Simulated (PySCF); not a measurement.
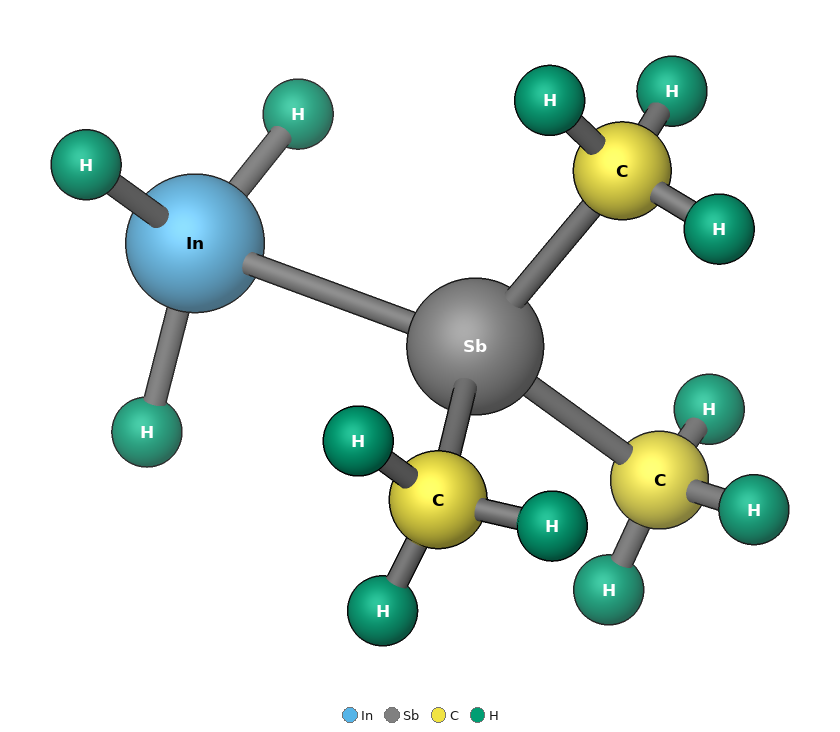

A ball-and-stick model of a molecule. Every bond is drawn as one stick, whatever its order.

The geometry was computed by an optimisation with PBE0-D3(BJ)/def2-SVP. No frequency run is at hand to confirm it as a minimum.

Give the formula.

C₃H₁₂InSb, 17 atoms: 3 carbon, 12 hydrogen, 1 indium and 1 antimony.

How many bonds of each kind are drawn?

9 C–H, 3 In–H, 3 C–Sb, 1 In–Sb. Sticks follow a distance rule.

Cost: the PBE0-D3(BJ)/def2-SVP geometry optimisation behind this (17 atoms in its input) took 84 s (wall time) on one thread of Arm Neoverse V2, with a peak memory of 0.63 GiB. The host was shared with other jobs, which can slow a run.
